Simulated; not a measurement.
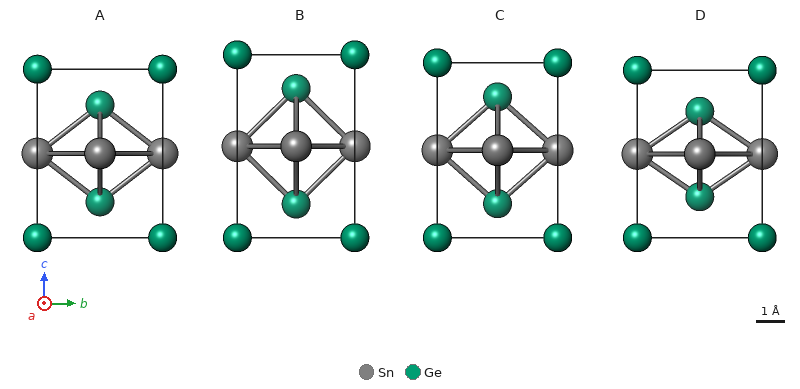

4 geometries from one relaxation of a crystal of Sn$_{2}$Ge$_{3}$ (a generated structure, set up in P4/mmm) (coarse preliminary run), in shuffled order. Style: ball-and-stick. Shown: the cell of the calculation, along the a axis.

Level of theory: DFT PBE, scalar-relativistic, plane waves, PAW. (plane-wave cutoff 420 eV; k-point mesh 4 × 4 × 4; occupations gaussian; smearing width 0.1 eV; no spin polarisation; cell and atoms relaxed; force threshold 0.04 eV/Å; at most 70 steps)

### Order the frames from highest to lowest energy.

D, A, C, B. They are steps 0, 1, 3, 8, at +234 meV per atom, +63.6 meV per atom, +10.9 meV per atom relative to the last. After 6 accepted moves (8 points after the start) the energy has fallen by 234 meV per atom. The largest force component goes from 2.9 to 0.0061 eV/Å. Pressure: 2.96 GPa at the start and −0.13 GPa at the end. The line search rejected the trial step at point 6 of the run, counted from 0. At 1 point the geometry stayed and the basis and grid were re-selected for the new cell (energy shift of 0.2 meV per atom at most each time). The largest moves relative to the cell, 0.41 Å, are those of Ge atoms. Sn stays in place. The volume changes by −3.2 %, with a = b 4.589 → 4.320 Å (−5.9 %), c 6.157 → 6.724 Å (+9.2 %). Near-neighbour distances that change, for instance: Ge–Ge 3.014 → 2.480 Å, Ge–Sn 2.781 → 3.028 Å, Sn–Sn 3.245 → 3.055 Å. Among the angles between lasting bonds that change: Sn–Ge–Sn 111.2° → 91.0°, Sn–Ge–Sn 71.4° → 60.6°. The space group stays P4/mmm (No. 123). Cost: 71 s on 1 thread of Arm Neoverse V1, with other jobs on the host, peak memory 0.41 GiB.
